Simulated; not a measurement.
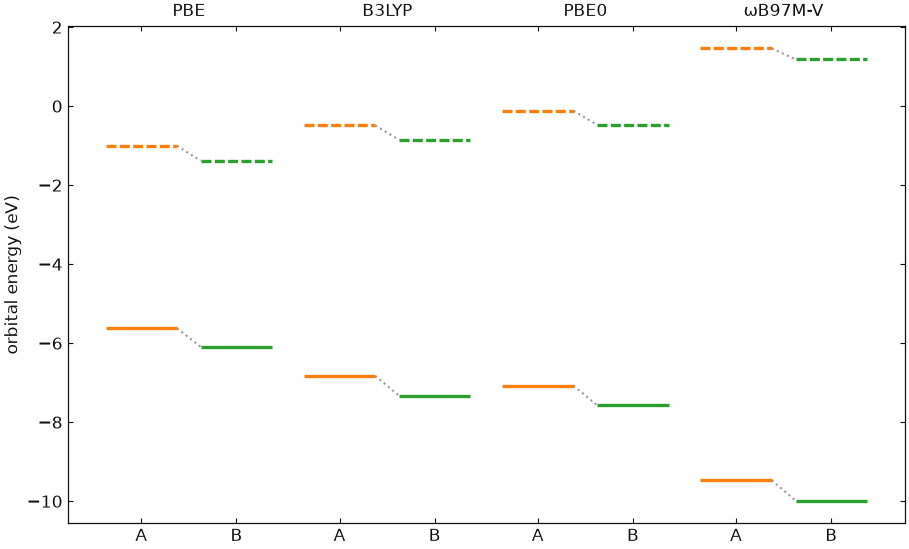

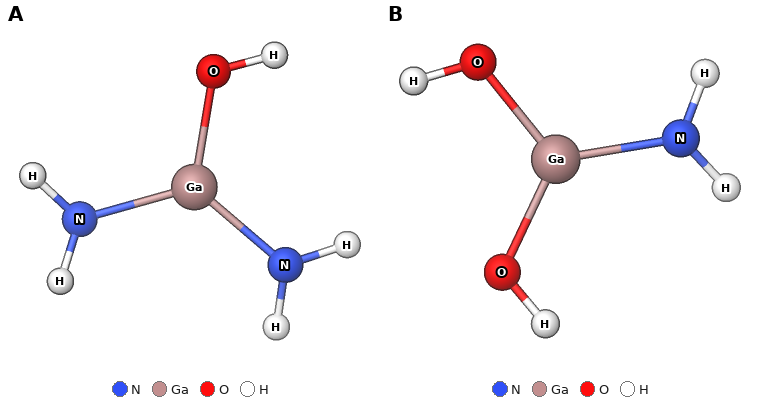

One change: A, GaN₂H₅O (SMILES [NH2][Ga]([NH2])[OH]), becomes B, GaNH₄O₂ (SMILES [NH2][Ga]([OH])[OH]). NH₂ on Ga is replaced by OH. HOMO (solid) and LUMO (dashed) computed in def2-TZVPP at PBE0-D4/def2-TZVP geometries, both minima by their frequencies, gas phase. Empty levels above zero depend strongly on the basis.

Q: What does the change do to HOMO and LUMO?

A: PBE: the HOMO falls by 0.47 eV, the LUMO falls by 0.38 eV, and the separation goes from 4.62 to 4.71 eV. B3LYP: the HOMO falls by 0.50 eV, the LUMO falls by 0.36 eV, and the separation goes from 6.34 to 6.48 eV. PBE0: the HOMO falls by 0.50 eV, the LUMO falls by 0.35 eV, and the separation goes from 6.96 to 7.10 eV. ωB97M-V: the HOMO falls by 0.52 eV, the LUMO falls by 0.27 eV, and the separation goes from 10.93 to 11.17 eV.

Q: Do the functionals agree on the effect?

A: They agree on the direction for both levels; the HOMO shift lies between −0.52 and −0.47 eV and the LUMO shift between −0.38 and −0.27 eV, while the separations themselves differ by up to 6.5 eV between functionals.
